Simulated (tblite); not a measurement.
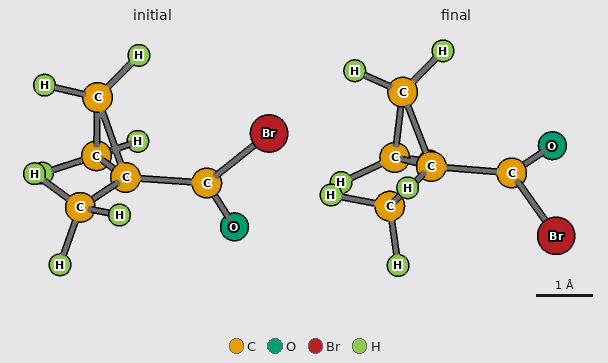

The structure of C5H7BrO before (left) and after (right) a relaxation, at one scale.

Style: ball-and-stick. Shown from a free direction.

Theory: GFN2-xTB geometry optimisation, gas phase (tblite). 

> Summarise the run.

The largest move after the best rigid fit is that of the Br atom, 1.89 Å. By element the largest moves are Br 1.89 Å, O 1.49 Å, H 0.68 Å, C 0.23 Å. Some distances before and after: Br–C 1.860 → 1.981 Å, C–O 1.271 → 1.185 Å, C–H 1.153 → 1.089 Å, C–C 1.458 → 1.522 Å. Among the angles between lasting bonds that change: C–C–O 113.0° → 128.4°, C–C–Br 127.8° → 114.4°, C–C–C 105.7° → 118.6°. Groups turn about C–C by about 80°, C–C by about 30°. Over 114 geometry steps the energy falls by 31.3 kcal/mol. The run took 0.74 s on 1 thread of Arm Neoverse V1, on a shared host.
